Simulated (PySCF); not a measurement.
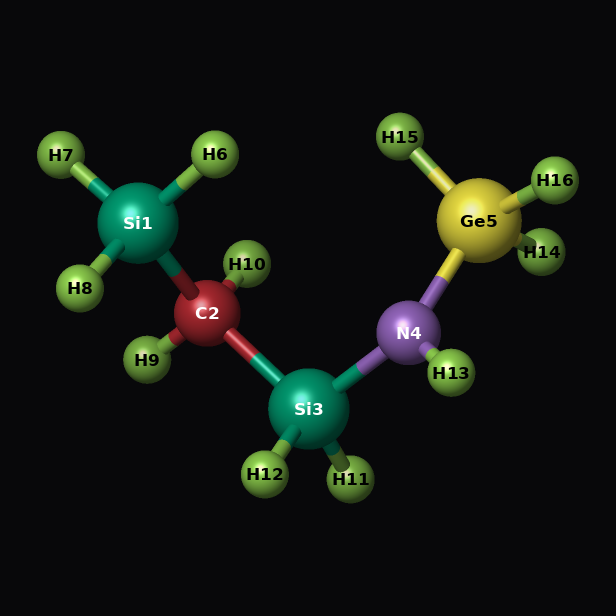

Computed geometry: GFN2-xTB optimisation. No frequency run is at hand to confirm it as a minimum. Electric field gradients from the ground-state density, B3LYP/pcJ-1 (pcSseg-1 on Ge) (PySCF 2.14.0), non-relativistic apart from any core potentials.

Give the largest field-gradient component, the quadrupole coupling constant and the asymmetry for 14N at N4 (Q = 20.44 mb), 73Ge at Ge5 (Q = −196 mb).

```csv
atom,V_zz (a.u.),e²qQ/h (MHz),η
N4,−0.845,−4.06,0.36
Ge5,0.831,−38.3,0.08
```

The geometry is semi-empirical. Around Ge, Si such bond lengths and angles can be off by a tenth of an ångström or more and by several degrees, and values that hang on the shape move with them.

The PySCF run behind this (16 atoms in its input) needed 2.8 min (wall time) on one thread of Arm Neoverse N1, with a peak memory of 1.1 GiB. The host was shared with other jobs.
